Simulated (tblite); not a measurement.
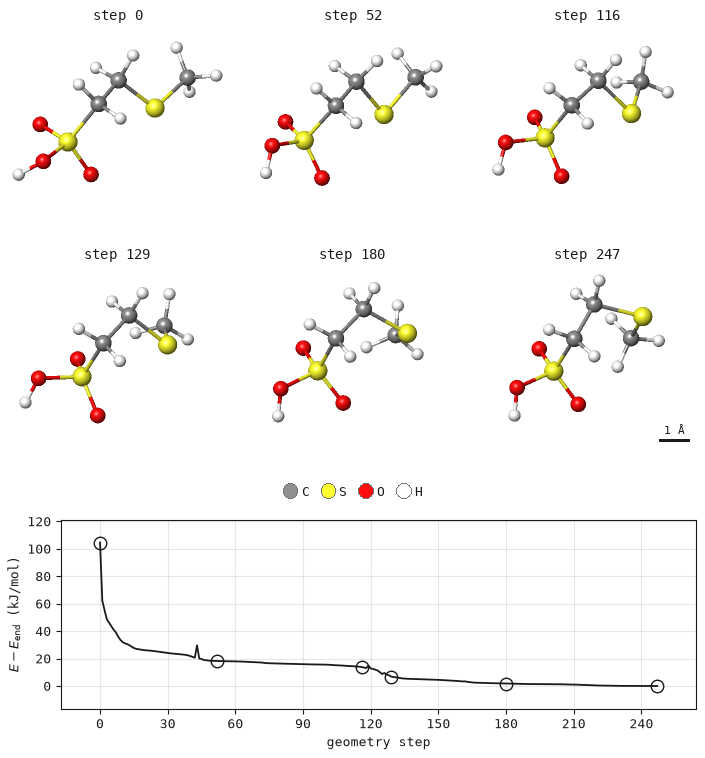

Frames of a relaxation of C$_{3}$H$_{8}$O$_{3}$S$_{2}$, marked on the history of the run. Style: ball-and-stick. Shown from a free direction.

Level of theory: tblite, GFN2-xTB geometry optimisation, gas phase. 

**Describe the path.**

The energy falls by 104.7 kJ/mol in 247 geometry steps. The atom that moves furthest after the best rigid fit is an H atom (2.93 Å). Largest moves by element: H 2.93 Å, S 1.42 Å, O 1.24 Å, C 1.17 Å. Some distances before and after: O–S 1.508 → 1.427 Å, O–S 1.686 → 1.618 Å, H–O 1.009 → 0.959 Å, O–S 1.482 → 1.432 Å. Among the angles between lasting bonds that change: C–S–C 113.1° → 102.0°, C–S–O 106.4° → 98.4°, O–S–O 111.0° → 118.2°. Groups turn about C–S by about 110°, O–S by about 65°, C–S by about 55°. Cost: 1.5 s on 1 thread of Arm Neoverse V2, on a shared host. From step 0 to 52: an H atom moves most (0.67 Å), energy −86.4 kJ/mol. From step 52 to 116: an H atom moves most (1.16 Å), energy −4.41 kJ/mol. From step 116 to 129: an H atom moves most (0.64 Å), energy −6.95 kJ/mol. From step 129 to 180: an O atom moves most (0.83 Å), energy −5.06 kJ/mol. From step 180 to 247: an H atom moves most (0.87 Å), energy −1.81 kJ/mol.

| step | E − E(0), kJ/mol |
| --- | --- |
| 0 | 0.00 |
| 1 | -42.35 |
| 2 | -49.32 |
| 3 | -55.90 |
| 4 | -58.48 |
| 5 | -61.20 |
| 6 | -63.58 |
| 7 | -65.50 |
| 8 | -68.54 |
| 9 | -70.96 |
| 10 | -72.66 |
| 22 | -78.83 |
| 35 | -81.34 |
| 47 | -85.90 |
| 60 | -86.71 |
| 72 | -87.61 |
| 85 | -88.54 |
| 97 | -88.97 |
| 110 | -90.02 |
| 122 | -92.80 |
| 135 | -99.28 |
| 147 | -99.99 |
| 160 | -101.18 |
| 172 | -102.56 |
| 185 | -103.02 |
| 197 | -103.31 |
| 210 | -103.57 |
| 222 | -104.33 |
| 235 | -104.62 |
| 247 | -104.66 |
